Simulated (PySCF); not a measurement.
**NMR shielding calculation of C4H8F2**

The run: NMR shielding calculation of C4H8F2. Method and program: GIAO PBE0/pcSseg-1 NMR shielding, non-relativistic, gas phase (PySCF 2.14.0).

The geometry comes from this level: PBE0-D3(BJ)/def2-SVP. Figures and captions count atoms from 1; the log counts them from 0 in places.

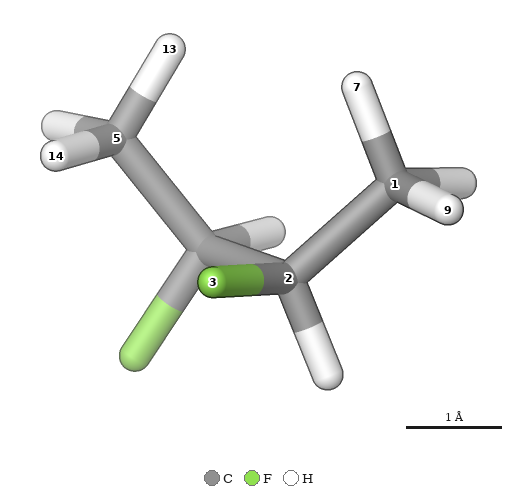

Fig. 1: The structure as given in the input (stick view, seen at a tilt; atoms are numbered from 1 in the order of the input). Bond lengths as drawn: C–C 1.51 to 1.52 Å, C–F 1.38 Å and C–H 1.10 to 1.11 Å.

Input file
```
{"job": {"xc": "PBE0", "basis": "pcSseg-1", "kind": "nmr", "pop": false}, "charge": 0, "multiplicity": 1}
C     -1.490712    -0.062804     0.797384
C     -0.769063    -0.303728    -0.507686
F     -0.969165     0.782070    -1.337733
C      0.723521    -0.546253    -0.355071
C      1.518856     0.693382    -0.025156
F      1.196549    -1.072578    -1.541550
H     -1.075295     0.807073     1.326131
H     -1.419291    -0.940829     1.455063
H     -2.553256     0.135073     0.601583
H     -1.186594    -1.188239    -1.021662
H      0.860267    -1.319292     0.423744
H      2.589838     0.450849     0.014293
H      1.221679     1.110345     0.948227
H      1.351988     1.454458    -0.799733
```

The first line tells a small driver script what to run in PySCF; the rest is the geometry in Å.

Launch command:
```bash
OMP_NUM_THREADS=1 python <driver script> task.json out
```

What the program printed
```
coarse grid: 11480 points
cycle   1  E = -356.3860115908  dE =  4.923e-01  |g| = 6.607e-01  |ddm| = 2.995e+00
cycle   2  E = -356.3279328619  dE =  5.808e-02  |g| = 9.320e-01  |ddm| = 1.072e+00
cycle   3  E = -356.4612371818  dE = -1.333e-01  |g| = 7.865e-02  |ddm| = 6.567e-01
cycle   4  E = -356.4623302947  dE = -1.093e-03  |g| = 3.191e-02  |ddm| = 6.944e-02
cycle   5  E = -356.4625610404  dE = -2.307e-04  |g| = 3.584e-03  |ddm| = 2.593e-02
cycle   6  E = -356.4625634477  dE = -2.407e-06  |g| = 1.043e-03  |ddm| = 3.224e-03
final grid: 111016 points
cycle   7  E = -356.5123185349  dE = -4.206e-05  |g| = 8.236e-03  |ddm| = 2.545e-02
cycle   8  E = -356.5123086967  dE =  9.838e-06  |g| = 1.124e-02  |ddm| = 1.354e-02
cycle   9  E = -356.5123337503  dE = -2.505e-05  |g| = 1.140e-03  |ddm| = 7.485e-03
cycle  10  E = -356.5123339645  dE = -2.142e-07  |g| = 2.273e-04  |ddm| = 9.438e-04
cycle  11  E = -356.5123339730  dE = -8.489e-09  |g| = 3.346e-05  |ddm| = 1.472e-04
cycle  12  E = -356.5123339732  dE = -2.196e-10  |g| = 1.297e-05  |ddm| = 4.093e-05
```

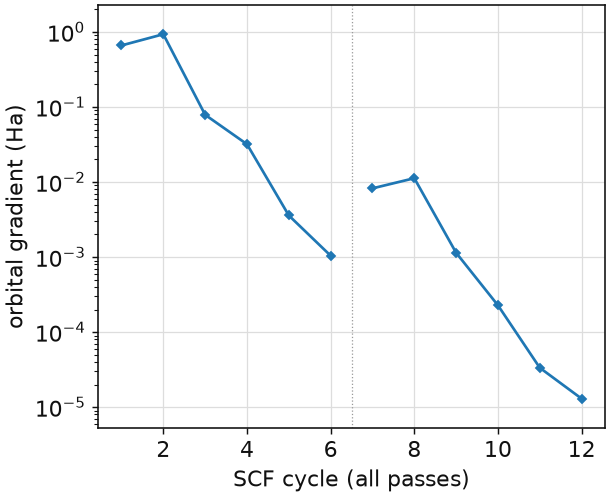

Fig. 2: Convergence of the self-consistent field: orbital gradient against the SCF cycle. The dotted line marks the change from a coarse to the final integration grid. The first 6 cycles use a coarse grid, the final grid takes over at cycle 7, and the field converges after 12 cycles in all.

```
converged SCF energy = -356.5123339732

GIAO shielding tensors (ppm)
atom      isotropic    diamagn.    paramagn.     s11        s22        s33       span
  0 C      166.200     249.575     -83.375    149.718    163.442    185.440     35.722
  1 C       93.215     242.758    -149.542     66.966     80.023    132.657     65.691
  2 F      398.662     474.888     -76.226    369.680    401.483    424.823     55.143
  3 C       92.190     245.259    -153.068     60.790     77.703    138.079     77.289
  4 C      171.030     248.236     -77.205    156.306    172.023    184.762     28.456
  5 F      372.218     473.144    -100.926    323.485    376.156    417.013     93.527
  6 H       30.199      30.459      -0.260     26.069     30.017     34.512      8.443
  7 H       30.536      29.648       0.888     26.513     28.137     36.957     10.444
  8 H       29.732      28.267       1.466     25.893     27.184     36.120     10.227
  9 H       26.465      29.710      -3.246     24.475     25.226     29.693      5.217
 10 H       27.150      30.937      -3.788     24.090     27.711     29.648      5.558
 11 H       29.909      28.205       1.704     25.888     27.479     36.361     10.473
 12 H       30.361      30.137       0.224     25.435     29.481     36.166     10.730
 13 H       29.448      29.362       0.087     25.197     28.894     34.254      9.057
```

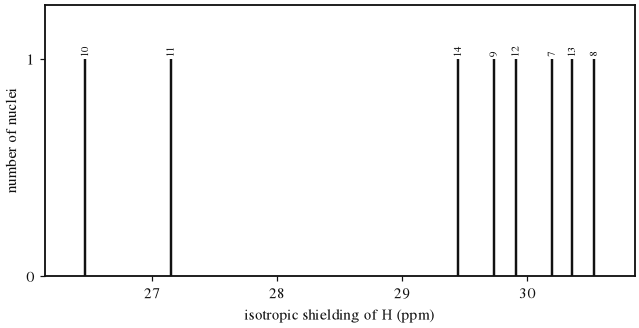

Fig. 3: Isotropic shieldings of the hydrogen nuclei in this fixed geometry, labelled by atom number; shielding grows to the right, so chemical shift grows to the left. The least shielded is H10 (26.5 ppm), the most shielded H8 (30.5 ppm).

Key numbers

```json
{"quantity": "outcome", "value": "converged"}
{"quantity": "total energy", "value": "−356.512334 hartree"}
{"quantity": "HOMO", "value": "−9.02 eV"}
{"quantity": "LUMO", "value": "1.26 eV"}
{"quantity": "dipole moment", "value": "2.76 D"}
{"quantity": "isotropic shielding, C", "value": "92.2 to 171.0 ppm"}
{"quantity": "isotropic shielding, F", "value": "372.2 to 398.7 ppm"}
{"quantity": "isotropic shielding, H", "value": "26.5 to 30.5 ppm"}
{"quantity": "hardware", "value": "1 CPU thread, shared host"}
{"quantity": "wall time", "value": "14 s"}
{"quantity": "peak memory", "value": "0.74 GiB"}
```

Hardware: one thread of Intel Xeon Platinum 8124M. The machine was shared with other jobs.
